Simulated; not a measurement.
C₂H₄GaNS

Input

```
crystal:
  periodic: [false, false, false]
  atoms:
    - { symbol: S, position_ang: [0.0151, 1.6479, -1.8119] }
    - { symbol: Ga, position_ang: [1.7069, 0.8464, -0.029] }
    - { symbol: C, position_ang: [0.028, -0.9698, 0.1434] }
    - { symbol: C, position_ang: [-0.5103, -0.5069, 1.2525] }
    - { symbol: "N", position_ang: [-1.2475, -1.2882, 0.2711] }
    - { symbol: H, position_ang: [-1.1606, 1.8472, -0.9936] }
    - { symbol: H, position_ang: [1.1191, 0.1642, -1.5242] }
    - { symbol: H, position_ang: [0.7207, -1.8276, 0.4365] }
    - { symbol: H, position_ang: [0.52963, -0.11595, -0.31202] }
basis:
  gaussian: { orbitals: def2-SVP }
hamiltonian:
  xc: pbe0
relax:
  f_tol: 0.02
  max_steps: 50
output:
  orbitals: {}
```

Command:

```sh
dft run input.yaml --threads 2 --pin off --max-ram 3072MiB --backend cpu --events-out ev --progress --plain --runs-dir out
```

The fields are those of the relaxed geometry.

Theory: RKS PBE0/def2-SVP.

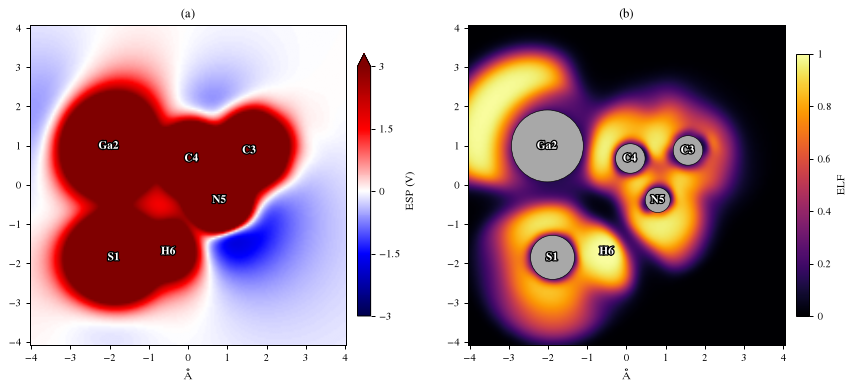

Figure 1. (a) molecular electrostatic potential; (b) electron localisation function on the plane of atoms C4, C3 and N5. Grey discs cover the atomic cores in the ELF map.

> Read the bonding off the picture.

The section cuts through S, Ga, C, N and H sites. C–N (1.27 Å): the ELF peaks at about 0.85 between the atoms (a short, multiple covalent bond). C–C (1.48 Å): the ELF peaks at about 0.85 between the atoms, as expected for a covalent bond. C–Ga (2.14 Å): the ELF peaks at about 0.95 in the valence shell of C, 0.7 Å from its nucleus, and is about 0.55 at the midpoint. The ELF also peaks beside N5, away from the bonds: lone-pair regions. In this plane, outside the dense part of the molecule, the potential is most negative (−1.8 V) near N5.

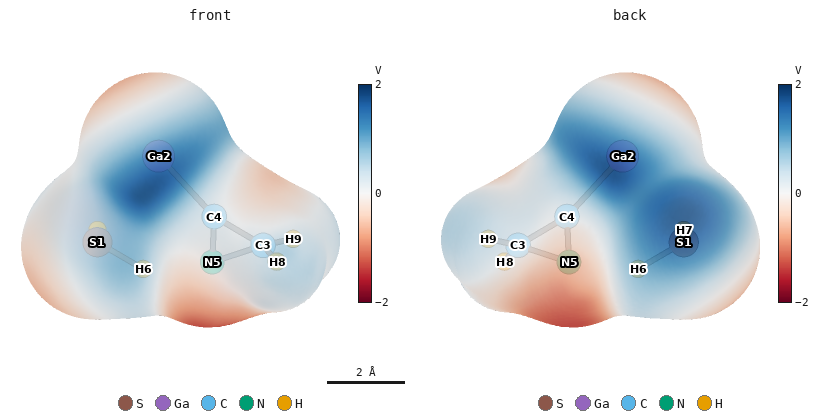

Figure 2. The electrostatic potential painted on the density surface at 0.002 e/bohr³, seen from the front and from behind; red is negative and blue positive.

> Describe the electrostatic potential map.

The most negative region (about −1.3 V) lies over N5, the most positive (about +1.8 V) over Ga2 and H7. N5 is a likely acceptor of a hydrogen bond.

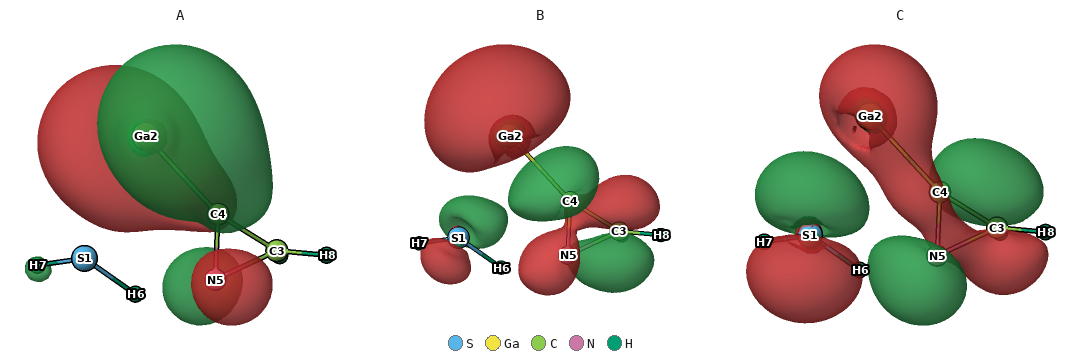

Figure 3. Three frontier orbitals at ±0.08 Å⁻³ᐟ² (green and red are the two phases), in no order.

> Order the three orbitals by energy and name them.

C is the HOMO−1 (−7.45 eV). By Hirshfeld shares it lies mainly on S1 (about 30 %), N5 (about 20 %), C3 (about 15 %), Ga2 (about 15 %) and C4 (about 15 %). B is the HOMO (−6.07 eV). Its weight (Hirshfeld) is mainly on Ga2 (about 55 %), C4 (about 15 %), C3 (about 10 %) and N5 (about 10 %). A is the LUMO (−1.97 eV). By Hirshfeld shares it lies mainly on Ga2 (about 70 %), C4 (about 15 %) and N5 (about 10 %).

> What is the HOMO–LUMO gap?

4.10 eV between the orbital energies.

Run time: the PBE0/def2-SVP relaxation behind this (9 atoms in its input) took 2 min (wall time) on 2 threads of Intel Xeon Platinum 8488C (Sapphire Rapids), with a peak memory of 0.3 GiB. The host was shared with other jobs. The program was a development build.
